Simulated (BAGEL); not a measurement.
**One shape, several levels: SiH2Cl2 (dichlorosilane (DCS))**

We compute a comparison of 4 runs (B3LYP/6-31G*, B3LYP/6-311+G**, PBE0/6-311+G**, RI-MP2/6-311+G**) of SiH2Cl2 (dichlorosilane (DCS)). 

The calculation is run with BAGEL 1.2.2.

15 further runs of the same task are left out: 2 that didn't finish, 13 set aside as unsound or not needed.

## 1. The system as given

SiH2Cl2 has 5 atoms, charge 0, and is taken as a singlet. As SMILES, `Cl[SiH2]Cl`. The coordinates come from a PBE0-D4/def2-TZVP relaxation.

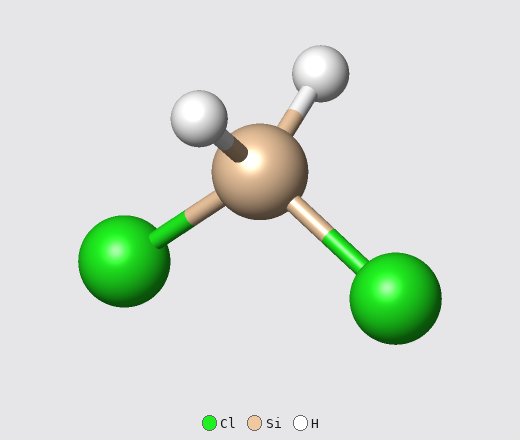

Viewed from a chosen angle; chlorine green, silicon light orange, hydrogen white.

## 2. A single-point energy at B3LYP/6-31G(d) (density fitting with qzvpp-jkfit, spherical functions) (run 1)

The input, job.json:

```json
{ "bagel" : [

{
  "title" : "molecule",
  "basis" : "6-31gs.json",
  "df_basis" : "qzvpp-jkfit",
  "angstrom" : true,
  "geometry" : [
    { "atom" : "Cl", "xyz" : [      -1.036100,      -0.393400,       1.609300 ] },
    { "atom" : "Si", "xyz" : [       0.136800,      -0.071700,      -0.028900 ] },
    { "atom" : "Cl", "xyz" : [      -0.799200,       1.196800,      -1.324000 ] },
    { "atom" : "H", "xyz" : [       0.352000,      -1.362200,      -0.711200 ] },
    { "atom" : "H", "xyz" : [       1.396500,       0.556600,       0.413400 ] }
  ]
},

{ "title" : "ks", "xc_func" : "b3lyp" },

{ "title" : "print", "file" : "orbitals.molden", "orbitals" : true }

]}
```

The basis set 6-31G* is read from a file made from the Basis Set Exchange's data (not shown).

The run is started by

```bash
$ BAGEL_NUM_THREADS=1 BAGEL job.json > job.out
```

What it wrote:

```text
* using 1 threads per process

  ===============================================================
  ===============================================================

  *** Geometry ***

  { "atom" : "Cl", "xyz" : [     -1.957945,     -0.743418,      3.041136 ] },
  { "atom" : "Si", "xyz" : [      0.258515,     -0.135493,     -0.054613 ] },
  { "atom" : "Cl", "xyz" : [     -1.510269,      2.261624,     -2.501997 ] },
  { "atom" : "H", "xyz" : [      0.665184,     -2.574185,     -1.343973 ] },
  { "atom" : "H", "xyz" : [      2.639003,      1.051822,      0.781213 ] },

  Number of auxiliary basis functions:      420

  Since a DF basis is specified, we compute 2- and 3-index integrals:
    o Being stored without compression. Storage requirement is 0.011 GB

  Number of basis functions:       58
  Number of electrons      :       50

    * METHOD: MOLECULE                             0.15

  *** Kohn-Sham DFT ***

    * Removing 7948 points whose weight is below 1.00e-10
    * Grid points: 66582

  === Nuclear Repulsion ===
   191.9634209879

       - DIIS with orbital gradients will be used.

  === KS iteration (b3lyp / 6-31gs.json) ===
      0      -1196.22129660          0.13965695           0.18
      1      -1193.27831856          0.10076620           0.15
      2      -1201.15334115          0.09379412           0.15
[... 13 lines of this table left out ...]
     16      -1211.17162862          0.00000000           0.15
    * SCF iteration converged.

    * Permanent dipole moment:
           (   -0.554992,     0.249090,     0.090372) a.u.

    * METHOD: KS                                   2.78

    * METHOD: PRINT                                0.01

  ===============================================================
```

Run time: 3.3 s. Hardware: 1 thread of Arm Neoverse V1, shared host; peak memory 0.23 GiB.

## 3. The energy at B3LYP/6-311+G(d,p) (density fitting with qzvpp-jkfit) (run 2)

The input, calc.json:

```json
{ "bagel": [

{
  "title": "molecule",
  "basis": "6-311+gss.json",
  "df_basis": "qzvpp-jkfit",
  "angstrom": true,
  "geometry": [
    { "atom": "Cl", "xyz": [   -1.036100,   -0.393400,    1.609300 ] },
    { "atom": "Si", "xyz": [    0.136800,   -0.071700,   -0.028900 ] },
    { "atom": "Cl", "xyz": [   -0.799200,    1.196800,   -1.324000 ] },
    { "atom": "H", "xyz": [    0.352000,   -1.362200,   -0.711200 ] },
    { "atom": "H", "xyz": [    1.396500,    0.556600,    0.413400 ] }
  ]
},
{
  "title": "ks",
  "xc_func": "b3lyp"
},
{
  "title": "print",
  "file": "orbitals.molden",
  "orbitals": true
}

]}
```

The basis set 6-311+G** is read from a file made from the Basis Set Exchange's data (not shown).

The run is started by

```bash
$ BAGEL_NUM_THREADS=1 BAGEL calc.json > calc.out
```

What it wrote:

```text
* using 1 threads per process

  ===============================================================
  ===============================================================

  *** Geometry ***

  { "atom" : "Cl", "xyz" : [     -1.957945,     -0.743418,      3.041136 ] },
  { "atom" : "Si", "xyz" : [      0.258515,     -0.135493,     -0.054613 ] },
  { "atom" : "Cl", "xyz" : [     -1.510269,      2.261624,     -2.501997 ] },
  { "atom" : "H", "xyz" : [      0.665184,     -2.574185,     -1.343973 ] },
  { "atom" : "H", "xyz" : [      2.639003,      1.051822,      0.781213 ] },

  Number of auxiliary basis functions:      420

  Since a DF basis is specified, we compute 2- and 3-index integrals:
    o Being stored without compression. Storage requirement is 0.035 GB

  Number of basis functions:      102
  Number of electrons      :       50

    * METHOD: MOLECULE                             0.17

  *** Kohn-Sham DFT ***

    * Removing 7948 points whose weight is below 1.00e-10
    * Grid points: 66582

  === Nuclear Repulsion ===
   191.9634209879

       - DIIS with orbital gradients will be used.

  === KS iteration (b3lyp / 6-311+gss.json) ===
      0      -1132.26928874          0.33336486           0.29
      1      -1146.06774846          0.44569492           0.28
      2      -1192.70406931          0.17012769           0.28
[... 12 lines of this table left out ...]
     15      -1211.26469845          0.00000000           0.28
    * SCF iteration converged.

    * Permanent dipole moment:
           (   -0.555848,     0.249469,     0.090514) a.u.

    * METHOD: KS                                   4.75

    * METHOD: PRINT                                0.03

  ===============================================================
```

It took 5.1 s on 1 thread of Arm Neoverse V1, shared host; peak memory 0.34 GiB.

Run 3 isn't shown in full; the table further down has it.

## 4. The energy at RI-MP2/6-311+G(d,p) (density fitting with qzvpp-jkfit) (run 4)

job.json, as its differences from that of step 2:

```diff
@@ -4,5 +4,5 @@
   "title" : "molecule",
-  "basis" : "6-31gs.json",
+  "basis" : "6-311+gss.json",
   "df_basis" : "qzvpp-jkfit",
-  "angstrom" : true,
+  "angstrom" : "true",
   "geometry" : [
@@ -16,5 +16,5 @@
 
-{ "title" : "ks", "xc_func" : "b3lyp" },
+{ "title" : "hf", "charge" : 0 },
 
-{ "title" : "print", "file" : "orbitals.molden", "orbitals" : true }
+{ "title" : "mp2", "charge" : 0, "ncore" : 15 }
```

The basis set 6-311+G** is read from a file made from the Basis Set Exchange's data (not shown).

The run is started by

```bash
$ BAGEL_NUM_THREADS=1 BAGEL job.json > job.out
```

What it wrote:

```text
* using 1 threads per process

  ===============================================================
  ===============================================================

  *** Geometry ***

[... 29 lines left out ...]
    * SCF iteration converged.
[... 1 line left out ...]
    * Permanent dipole moment:
[... 2 lines left out ...]
    * METHOD: HF                                   0.89

  *** RHF ***

  === Nuclear Repulsion ===
   191.9634209879

      * DIIS with orbital gradients will be used.

  === RHF iteration (6-311+gss.json) ===
      0      -1209.21622171          0.00000000           0.06
    * SCF iteration converged.

    * Permanent dipole moment:
           (   -0.641951,     0.288131,     0.104515) a.u.

  === DF-MP2 calculation ===

    * freezing 15 orbitals
    * 3-index integral transformation done
    * assembly done

      MP2 correlation energy:   -0.3692832064      0.03

      MP2 total energy:       -1209.5855049163

    * METHOD: MP2                                  0.17

  ===============================================================
```

Wall time 1.4 s (1 thread of Arm Neoverse V1, shared host); peak memory 0.12 GiB.

## 5. The series

| run | level | frozen core orbitals | energy (Eh) | dipole moment (D) | HOMO energy (eV) | LUMO energy (eV) | wall time |
| --- | --- | --- | --- | --- | --- | --- | --- |
| 1 | B3LYP/6-31G* (density fitting with qzvpp-jkfit, spherical functions) | – | -1211.171629 | 1.56 | -8.86 | -0.14 | 3.3 s |
| 2 | B3LYP/6-311+G** (density fitting with qzvpp-jkfit) | – | -1211.264698 | 1.57 | -8.97 | -0.59 | 5.1 s |
| 3 | PBE0/6-311+G** (density fitting with qzvpp-jkfit) | – | -1210.785301 | 1.59 | -9.20 | -0.37 | 5.1 s |
| 4 | RI-MP2/6-311+G** (density fitting with qzvpp-jkfit) | 15 | -1209.585505 | – | – | – | 1.4 s |

## 6. Results

| quantity | value |
| --- | --- |
| run 4: total energy | -1209.58550 Eh |
| run 4: correlation energy (15 core orbitals frozen) | -369.3 mEh |

**Reading.** Over runs 1, 2, 3 the dipole moment (its size) runs from 1.56 D (B3LYP/6-31G*) to 1.59 D (PBE0/6-311+G**). The two ends differ in method and basis. Over runs 1, 2, 3 the HOMO–LUMO gap runs from 8.38 eV (B3LYP/6-311+G**) to 8.83 eV (PBE0/6-311+G**). Totals of different functionals can't be ranked against each other. All runs together took 15 s, the longest 5.1 s.
